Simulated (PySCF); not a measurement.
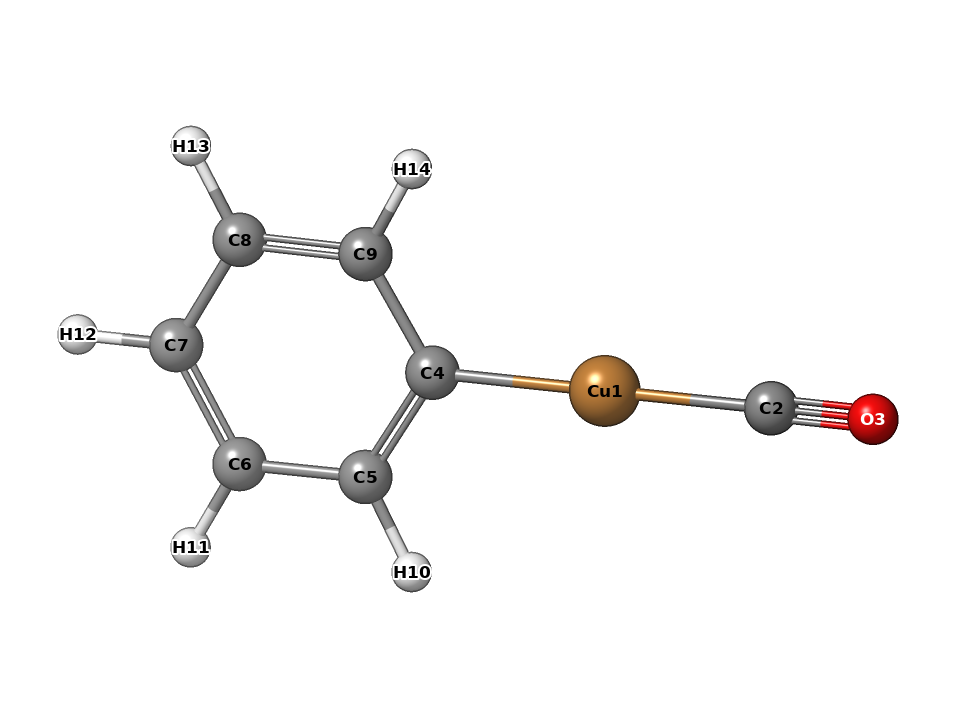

Charge 0, singlet. The geometry was computed by an optimisation with PBE0-D3(BJ)/def2-SVP. No frequency run is at hand to confirm it as a minimum. Properties computed with delta-SCF UKS SCAN, pcX-2 on the ionised atom (unc-x2c-TZVPall on a metal), pcseg-1 elsewhere, spin-free X2C (PySCF 2.14.0).

Give the core-electron binding energies (to vacuum; p and d levels without spin–orbit splitting) of Cu1 2p, C2 1s, O3 1s, C4 1s, C5 1s, C6 1s, C7 1s.

```csv
atom,level,binding energy (eV)
Cu1,2p,946.0
C2,1s,293.8
O3,1s,540.7
C4,1s,288.8
C5,1s,289.4
C6,1s,289.6
C7,1s,289.6
```

Time and hardware: the PySCF run behind this (14 atoms in its input) needed 2.2 min of wall time on one thread of Arm Neoverse V1, with a peak memory of 0.81 GiB. The host was shared with other jobs, which can slow a run.
